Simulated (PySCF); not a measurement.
**C6H9ClSi (SMILES C=CCC#C[SiH2]CCl): density, localisation and related maps**

Input file:

```
{"job": {"kind": "uv", "xc": "wB97X-D", "basis": "def2-SVPD", "nstates": 8, "ntriplets": 3}, "charge": 0, "multiplicity": 1}
C     -3.424736    -0.289618     0.800798
C     -2.592982    -0.380975    -0.218418
C     -1.762166     0.761357    -0.730161
C     -0.350887     0.428871    -0.695585
C      0.815925     0.126877    -0.652661
Si     2.613573    -0.284111    -0.621616
C      2.849726    -1.442669     0.884816
Cl     4.571945    -1.902427     1.017336
H     -3.560974     0.632194     1.343549
H     -4.009733    -1.129245     1.135894
H     -2.463105    -1.315272    -0.748313
H     -2.039647     0.978892    -1.768008
H     -1.935779     1.657903    -0.128770
H      3.000064    -1.006978    -1.835482
H      3.413604     0.925561    -0.416378
H      2.286708    -2.369284     0.797454
H      2.581466    -0.967233     1.825636
```

Launched as:

```sh
OMP_NUM_THREADS=1 python probes_run.py task.json out
```

Geometry: GFN2-xTB.

The calculation used wB97X-D/def2-SVPD, SCF density, gas phase (PySCF 2.14.0).

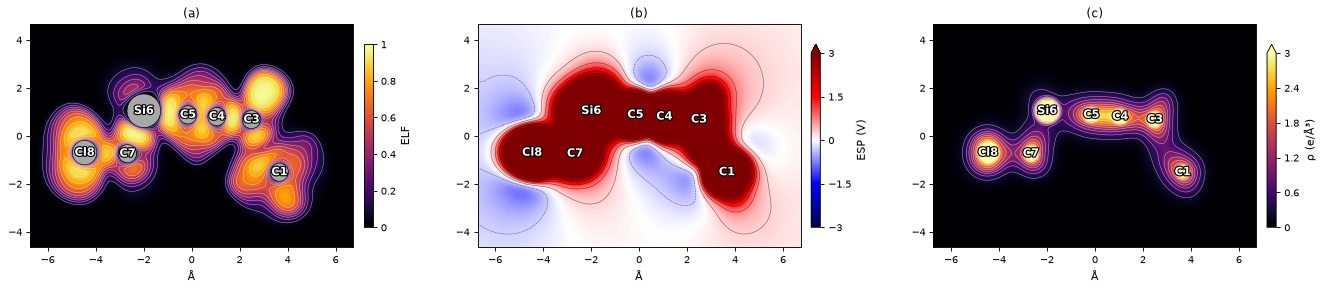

Figure 1. (a) electron localisation function; (b) molecular electrostatic potential; (c) total electron density on the plane of atoms Si6, C7 and Cl8. Grey discs cover the atomic cores in the ELF map.

> Interpret the plot.

The section cuts through C, Si and Cl sites. C–C (1.21 Å): ρ is about 2.7 e/Å³ halfway; the ELF peaks at about 0.85 between the atoms; a multiple bond. C–Cl (1.79 Å): ρ at the midpoint is about 1.3 e/Å³; the ELF peaks at about 0.90 between the atoms (a covalent bond). C–Si (1.84 Å): ρ at the midpoint is about 0.94 e/Å³; the ELF peaks at about 0.95 between the atoms (a covalent bond). C–Si (1.92 Å): ρ at the midpoint is about 0.93 e/Å³; the ELF peaks at about 1 between the atoms, as expected for a covalent bond. The ELF also peaks beside Cl8, away from the bonds: lone-pair regions. In this plane, outside the dense part of the molecule, the potential is most negative (−0.8 V) near Cl8.

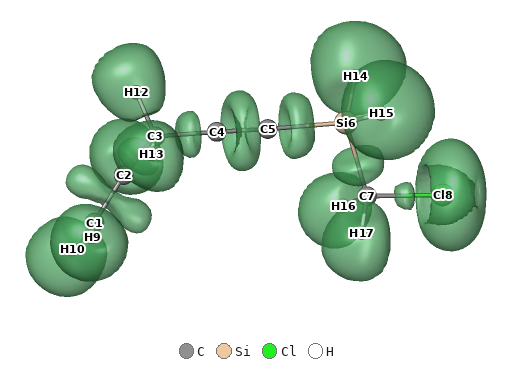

Figure 2. Isosurface of the electron localisation function at 0.8 (green), seen at a tilt. Only the valence region is drawn (cores and ρ < 0.01 e/Å³ removed).

> Where are the electrons localised?

The ELF exceeds this value in four regions between bonded C–C atoms (shared pairs), one region between bonded C–Cl atoms (shared pairs), two regions between bonded C–Si atoms (shared pairs), nine regions around hydrogen nuclei and one ring or bowl of non-bonding electrons around Cl.

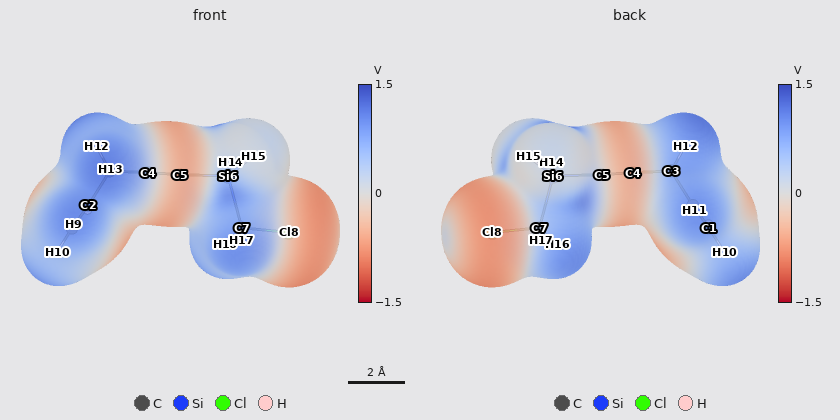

Figure 3. The electrostatic potential painted on the density surface at 0.002 e/bohr³, seen from the front and from behind; red is negative and blue positive.

> Where is the surface potential most negative and most positive?

The most negative region (about −0.8 V) lies over Cl8, the most positive (about +1.1 V) over Si6, H12 and H13.

> How polar is the molecule by this calculation?

Its dipole moment is 3.21 D.

The TDDFT wB97X-D/def2-SVPD run behind this (17 atoms in its input) took 2.2 min of wall time on one thread of Arm Neoverse N1, with a peak memory of 1.1 GiB. The host was shared with other jobs.
